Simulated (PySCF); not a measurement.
Consider C3H9BSi (SMILES BC1C[SiH2]C1).

```xyz
14

B     1.7596   -0.6017   -0.5603
C     0.4164   -0.6827    0.2163
C     0.3246    0.7933    0.7475
Si   -1.4902    0.9064    0.1595
C    -0.9275   -0.7688   -0.5490
H     2.7705   -0.7494    0.0118
H     1.7729   -0.2922   -1.6895
H     0.4002   -1.3639    1.0672
H     0.9991    1.4656    0.2154
H     0.5511    0.8833    1.8068
H    -2.4724    0.8525    1.2451
H    -1.8078    1.9882   -0.7734
H    -0.7847   -0.7816   -1.6278
H    -1.5124   -1.6495   -0.2917
```

Geometry: GFN2-xTB.

Theory: PBE0/pcSseg-1, SCF density, gas phase, non-relativistic in PySCF.

Q: Predict the electron density and electron localisation function between the atoms.

A: C–C (1.55 Å): the density is about 1.6 e/Å³ at the midpoint; the ELF peaks at about 0.95 between the atoms, as expected for localised, covalent bonding.
C–B (1.55 Å): the density is about 1.4 e/Å³ at the midpoint; the ELF peaks at about 0.95 between the atoms: localised, covalent bonding.
B–H (1.17 Å): ρ is about 1.3 e/Å³ halfway; the ELF climbs to about 1 towards the hydrogen, as it does in any bond to H (a covalent bond by its length).

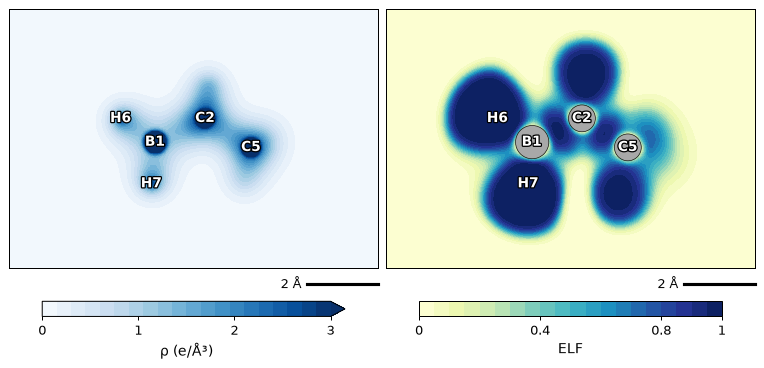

Computed electron density and electron localisation function on the plane of atoms H6, B1 and H7, in this order. Grey discs cover the atomic cores in the ELF map. 

Run time: the PBE0/pcSseg-1 NMR shielding run behind this (14 atoms in its input) took 32 s of wall time on one thread of Arm Neoverse N1, with a peak memory of 0.66 GiB. The host was shared with other jobs, which can slow a run.
